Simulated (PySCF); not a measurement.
```yaml
atoms:
  - { symbol: Si, position_ang: [0.7311, 0.6645, 0.4238] }
  - { symbol: H, position_ang: [0.8575, 0.6670, 1.9096] }
  - { symbol: C, position_ang: [2.4055, 0.4931, -0.3808] }
  - { symbol: H, position_ang: [2.3103, 0.4416, -1.4764] }
  - { symbol: H, position_ang: [2.9148, -0.4202, -0.0376] }
  - { symbol: H, position_ang: [3.0453, 1.3547, -0.1331] }
  - { symbol: C, position_ang: [-0.2135, 2.1462, -0.1978] }
  - { symbol: H, position_ang: [0.3194, 3.0766, 0.0548] }
  - { symbol: H, position_ang: [-1.2109, 2.1754, 0.2638] }
  - { symbol: H, position_ang: [-0.3309, 2.1056, -1.2920] }
  - { symbol: O, position_ang: [-0.0714, -0.7934, -0.0349] }
  - { symbol: C, position_ang: [-1.2959, -1.0648, 0.4278] }
  - { symbol: C, position_ang: [-1.8093, -2.3895, -0.0530] }
  - { symbol: O, position_ang: [-1.9035, -0.3084, 1.1441] }
  - { symbol: H, position_ang: [-2.7716, -2.6129, 0.4204] }
  - { symbol: H, position_ang: [-1.0765, -3.1785, 0.1680] }
  - { symbol: H, position_ang: [-1.9290, -2.3575, -1.1464] }
```

Geometry: PBE0-D3(BJ)/def2-SVP.

Level of theory: PBE0/pcSseg-1, SCF density, gas phase, non-relativistic (PySCF).

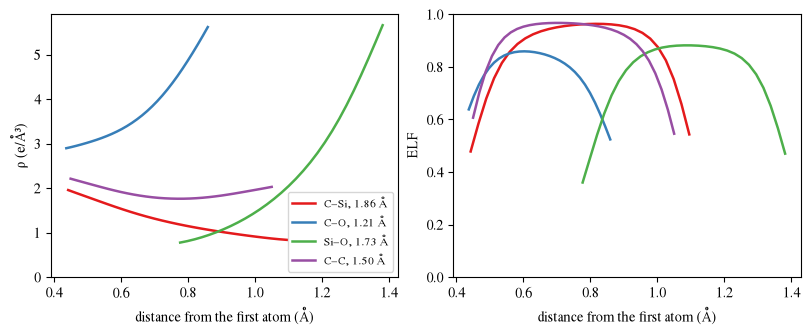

C$_{4}$H$_{10}$O$_{2}$Si (SiHMe2(OAc)). Electron density and electron localisation function along straight lines between neighbouring atoms. The curves leave out the atomic cores.

> Compare the contacts.

C–Si (1.86 Å): the density is about 0.98 e/Å³ at the midpoint; the ELF peaks at about 0.95 between the atoms (a shared electron pair).
C–O (1.21 Å): ρ is about 3.3 e/Å³ halfway; the ELF peaks at about 0.85 between the atoms: a short, multiple covalent bond.
Si–O (1.73 Å): ρ is about 0.95 e/Å³ halfway; the ELF peaks at about 0.90 between the atoms; a shared but strongly polarised pair.
C–C (1.50 Å): ρ is about 1.8 e/Å³ halfway; the ELF peaks at about 0.95 between the atoms (localised, covalent bonding).

Cost: the PBE0/pcSseg-1 NMR shielding run behind this (17 atoms in its input) took 45 s of wall time on one thread of AMD EPYC, with a peak memory of 1.1 GiB. The host was shared, so the time is rough.
